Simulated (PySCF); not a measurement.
# NMR shielding calculation, with input and output: C5H9GeN

C5H9GeN, computed with GIAO B97-2/pcSseg-1 NMR shielding, non-relativistic, gas phase (PySCF 2.14.0).

The geometry comes from this level: GFN2-xTB. Figures and captions count atoms from 1; the log counts them from 0 in places.

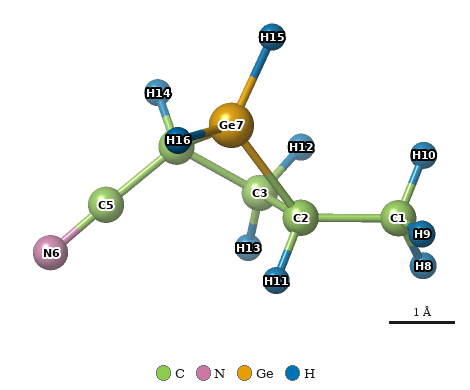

Figure 1. The structure (ball-and-stick view, seen at a tilt; atoms are numbered from 1 in the order of the input). Sticks mark near contacts.

### Input file
```
{"job": {"kind": "nmr", "xc": "B97-2", "basis": "pcSseg-1", "pop": true}, "charge": 0, "multiplicity": 1}
C      2.155328     0.235015     0.126401
C      0.698936     0.246437     0.545906
C     -0.068875    -1.064339     0.290084
C     -1.494262    -0.544630    -0.011653
C     -2.286529    -0.447098     1.167814
N     -2.900996    -0.341822     2.129306
Ge    -0.702608     1.256583    -0.482498
H      2.707222    -0.516457     0.690539
H      2.613888     1.205308     0.307142
H      2.248581     0.003169    -0.933902
H      0.619378     0.514216     1.602866
H      0.327878    -1.559250    -0.598166
H     -0.027355    -1.769422     1.121910
H     -2.033320    -1.121068    -0.764446
H     -0.477046     1.411841    -1.971468
H     -1.387821     2.500461     0.036239
```

The first line tells a small driver script what to run in PySCF; the rest is the geometry in Å.

Run as:
```bash
OMP_NUM_THREADS=1 python <driver script> task.json out
```

### What the program printed
```
coarse grid: 60688 points
cycle   1  E = -2327.7646362811  dE =  1.218e-01  |g| = 8.908e-01  |ddm| = 3.755e+00
cycle   2  E = -2327.5824109170  dE =  1.822e-01  |g| = 1.241e+00  |ddm| = 1.592e+00
cycle   3  E = -2327.8361904230  dE = -2.538e-01  |g| = 3.666e-01  |ddm| = 1.202e+00
cycle   4  E = -2327.8632435900  dE = -2.705e-02  |g| = 9.955e-02  |ddm| = 2.904e-01
cycle   5  E = -2327.8650640820  dE = -1.820e-03  |g| = 2.248e-02  |ddm| = 9.394e-02
cycle   6  E = -2327.8651945167  dE = -1.304e-04  |g| = 5.028e-03  |ddm| = 2.458e-02
cycle   7  E = -2327.8651995708  dE = -5.054e-06  |g| = 1.285e-03  |ddm| = 5.799e-03
final grid: 128424 points
cycle   8  E = -2327.8650872255  dE = -5.180e-08  |g| = 1.450e-03  |ddm| = 3.543e-03
cycle   9  E = -2327.8650868828  dE =  3.427e-07  |g| = 1.969e-03  |ddm| = 3.200e-03
cycle  10  E = -2327.8650876516  dE = -7.687e-07  |g| = 4.283e-04  |ddm| = 1.802e-03
cycle  11  E = -2327.8650876910  dE = -3.945e-08  |g| = 9.854e-05  |ddm| = 3.541e-04
cycle  12  E = -2327.8650876930  dE = -2.009e-09  |g| = 1.463e-05  |ddm| = 9.012e-05
cycle  13  E = -2327.8650876931  dE = -4.457e-11  |g| = 3.497e-06  |ddm| = 1.390e-05
```

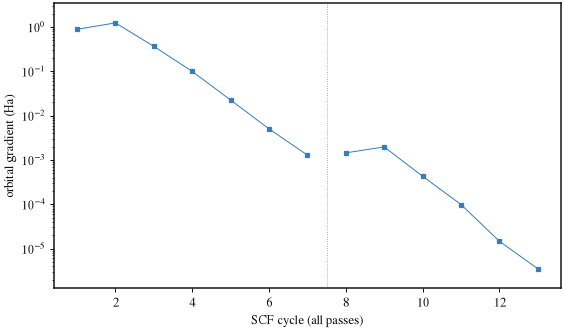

Figure 2. Convergence of the self-consistent field: orbital gradient against the SCF cycle. The dotted line marks the change from a coarse to the final integration grid. The first 7 cycles use a coarse grid, the final grid takes over at cycle 8, and the field converges after 13 cycles in all.

```
converged SCF energy = -2327.8650876931

GIAO shielding tensors (ppm)
atom      isotropic    diamagn.    paramagn.     s11        s22        s33       span
  0 C      163.802     244.037     -80.235    150.584    156.036    184.786     34.203
  1 C      149.028     250.254    -101.226    113.978    163.665    169.442     55.464
  2 C      146.598     248.656    -102.058    127.104    145.283    167.407     40.303
  3 C      172.001     253.721     -81.720    160.280    171.093    184.631     24.351
  4 C       60.871     259.773    -198.902    -60.309    -49.797    292.720    353.029
  5 N      -23.603     340.346    -363.949   -191.847   -155.920    276.957    468.804
  6 Ge    1412.629    2757.592   -1344.963   1333.102   1390.008   1514.776    181.673
  7 H       30.335      28.478       1.858     25.691     27.677     37.638     11.948
  8 H       30.425      28.447       1.977     25.842     27.792     37.640     11.798
  9 H       30.496      29.758       0.738     26.183     29.730     35.575      9.392
 10 H       28.665      32.276      -3.611     25.153     29.127     31.716      6.563
 11 H       29.708      32.327      -2.618     26.329     28.990     33.805      7.476
 12 H       29.303      31.165      -1.862     25.098     27.421     35.390     10.292
 13 H       29.470      29.647      -0.177     24.072     27.830     36.507     12.436
 14 H       27.059      29.656      -2.597     21.715     22.154     37.309     15.594
 15 H       26.729      29.400      -2.671     20.759     21.605     37.823     17.063
```

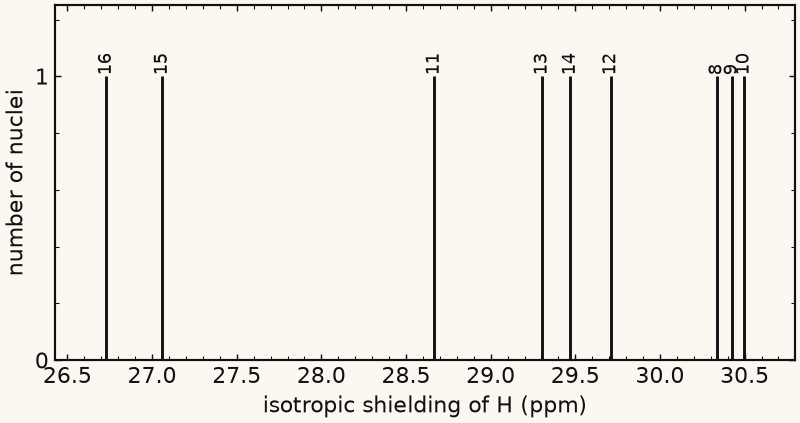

Figure 3. Isotropic shieldings of the hydrogen nuclei in this fixed geometry, labelled by atom number; shielding grows to the right, so chemical shift grows to the left. The least shielded is H16 (26.7 ppm), the most shielded H10 (30.5 ppm).

### Key numbers

| quantity | value |
| --- | --- |
| outcome | converged |
| total energy | −2327.865088 hartree |
| HOMO | −7.66 eV |
| LUMO | −0.35 eV |
| dipole moment | 4.48 D |
| isotropic shielding, C | 60.9 to 172.0 ppm |
| isotropic shielding, N | −23.6 ppm |
| isotropic shielding, Ge | 1412.6 ppm |
| isotropic shielding, H | 26.7 to 30.5 ppm |
| hardware | 1 CPU thread, shared host |
| wall time | 30 s |
| peak memory | 0.95 GiB |

### Notes

Settings chosen away from the usual ones: B97-2/pcSseg-1. Spin–orbit coupling is left out, which matters for the heavy atoms.

Hardware used: one thread of Intel Xeon Platinum 8488C. The machine was shared with other jobs.
